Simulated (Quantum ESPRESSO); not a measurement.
# Energy and gap at +3 % biaxial strain: 2H-ZrCl2, 1 layer

**Set-up.** Quantum ESPRESSO 7.5 driven by ASE, PBE, GBRV ultrasoft, ESM (bc1); atomic heights clamped; cell area 10.086 Å² at zero strain.

```tsv
strain (%)	energy (meV a cell)	gap on the mesh (eV)
−3	74.91	0.960
−1.5	17.77	0.994
0	0.00	1.022
+1.5	17.20	1.046
```

One more run was made and is withheld. What are energy and gap at +3 %, and how stiff is the sheet?

**Worked estimate.** About zero, E'' = (17.77 + 17.20 − 2 × 0.00)/1.5² = 15.54 meV per %² and E' = (17.20 − 17.77)/3 = −0.19 meV per %. With E = A K ε², where K = (C11 + C22)/2 + C12 (C11 + C12 for a hexagonal sheet), K = 15.54 × 10/(2 × 10.086) × 16.02 = 123 N/m. The parabola gives E(+3 %) = 0.00 + 3 × (−0.19) + 4.5 × 15.54 = 69.4 meV. Continuing the last slope, the gap is 2 × 1.046 − 1.022 = 1.070 eV.

What the calculation gave: E = 65.4 meV and the gap 1.064 eV. The parabola misses by +4.0 meV, too high, since bonds soften under tension. The gap's line misses by +0.006 eV.

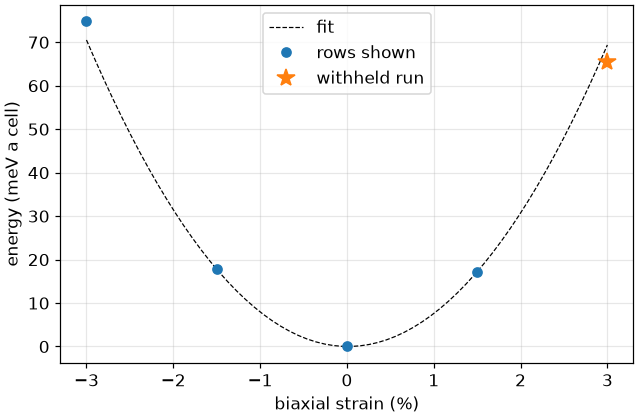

The rows shown, the fit and the withheld run.

Caveats: Clamped heights stiffen sheets with several planes. Semilocal gap, no spin-orbit coupling.

The run (Quantum ESPRESSO, whole script of 5 runs, PBE, ZrCl2, k-mesh 12×12×1, cutoff 40 Ry) took 5.4 min on 2 MPI ranks of Intel Xeon Platinum 8259CL at 2.50GHz (Skylake/Cascade Lake), shared host.

[Logs are printed without paths, hosts, clocks, repeated set-up lines and the standing remarks that a program may print on its own settings, such as how far it seeks lower states.]
